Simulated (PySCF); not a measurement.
**Atomic calculation for F**

System: F, configuration 1s2 2s1 2p6, multiplicity 2.
Method: unrestricted HF, dyall-av2z, non-relativistic, point nucleus (PySCF).

### The input
```python
from pyscf import gto, scf, dft, mp, cc
import basis_set_exchange as bse
mol = gto.M(atom="F 0 0 0", charge=0, spin=1, symmetry="D2h",
            basis=gto.basis.parse(bse.get_basis("dyall-av2z", elements=["F"], fmt="nwchem")))
mf = scf.UHF(mol)
mf.irrep_nelec = {'Ag': (2, 1), 'B1u': (1, 1), 'B2u': (1, 1), 'B3u': (1, 1)}
mf.kernel()
```

The script is an equivalent of what the driver set up; the driver started from orbitals of its own, so the log can be shorter than this script's would be, and it computed the properties (radii, ⟨L²⟩, response) afterwards. It held the occupations shell by shell, which the script's counts by irreducible representation don't always enforce.

### The program's output (extracts)
```
damping factor = 0
level_shift factor = 0
DIIS = <class 'pyscf.scf.diis.CDIIS'>
diis_start_cycle = 1
diis_space = 10
diis_damp = 0
SCF conv_tol = 1e-09
SCF conv_tol_grad = None
number electrons alpha = 5  beta = 4
cycle= 1 E= -98.5351622476701  delta_E= -1.55e-11  |g|= 2.6e-06  |ddm|= 4.38e-06
converged SCF energy = -98.5351622476701  <S^2> = 0.77523779  2S+1 = 2.0250805
```

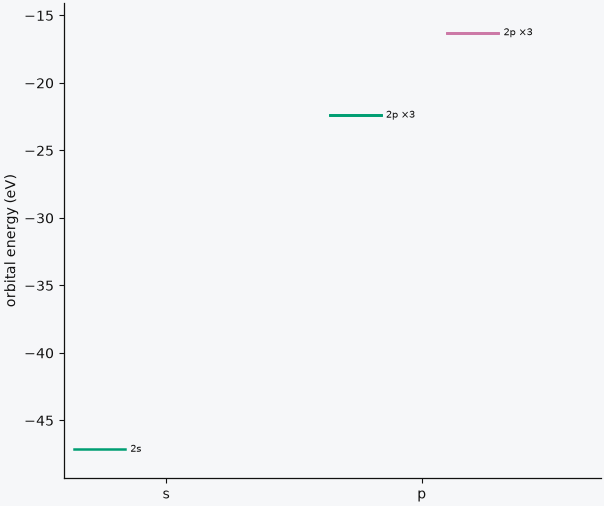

Orbital energies of the mean field, from the top down to −47.1 eV, by angular momentum, α spin at the left of each column and β at the right; ×n counts the orbitals under one label. Empty levels that the record names by l alone aren't drawn. The highest filled orbital is 2p β at −16.3 eV, the lowest empty one s β at −21.7 eV.

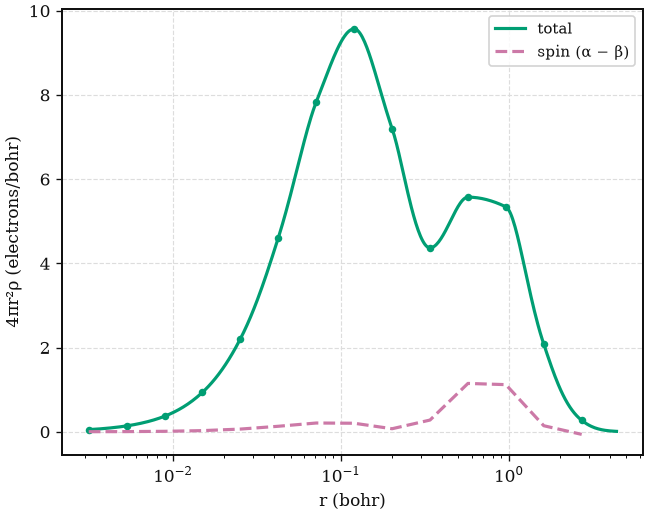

Spherically averaged radial density 4πr²ρ of the mean field and its spin part; markers are the stored points, which are sparse, and the line is a monotone interpolation between them. The largest stored value is 9.57 electrons/bohr at r = 0.12 bohr. Root-mean-square radii of the shells: 1s 0.204, 2s 1.08, 2p 1.27 bohr.

### Summary

- outcome: converged
- total energy: −98.535162 hartree
- kinetic energy: 98.527814 hartree
- −E/T (1 by the virial theorem at the basis-set limit): 1.0001
- ⟨S²⟩: 0.775
- SCF iterations: 1
- hardware: 1 CPU thread, shared host

### Remarks

The driver held the occupations shell by shell, and empty s levels lie below the filled 2p. This is not the ground configuration of the species. Limits: unstable response matrix: no polarizability.
